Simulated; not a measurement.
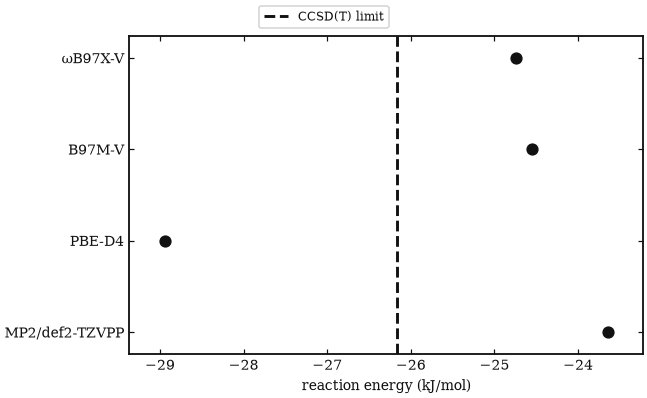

Electronic reaction energy of Al₂NH₅ ([AlH2][NH][AlH2]) + AlH₃S ([AlH2][SH]) → Al₂H₄S ([AlH2][S][AlH2]) + AlNH₄ ([NH2][AlH2]) (SMILES in brackets) at several levels (functionals in def2-TZVPP unless a basis is named), isolated molecules at PBE0-D4 triple-zeta geometries, minima by their frequencies, no zero-point or thermal terms. The line is frozen-core CCSD(T) at the basis limit (MP2 extrapolated from triple and quadruple zeta, plus CCSD(T) less MP2 in a smaller set). The distance of MP2/def2-TZVPP to the limit includes basis error. The limit lies 4.8 kJ/mol from CCSD(T)/def2-TZVPP, so the line itself is uncertain by a part of that.

What do zero-point energy and temperature add?

Answer. Zero-point change 6.7 kJ/mol; at 298.15 K and 1 bar the CCSD(T) limit plus thermal terms gives an enthalpy of reaction of −18.6 and a free energy of −18.8 kJ/mol (harmonic PBE0-D4 modes, ideal gas).

What range do the values span, the line included?

Answer. From −28.9 kJ/mol (PBE-D4) to −23.6 kJ/mol (MP2/def2-TZVPP).
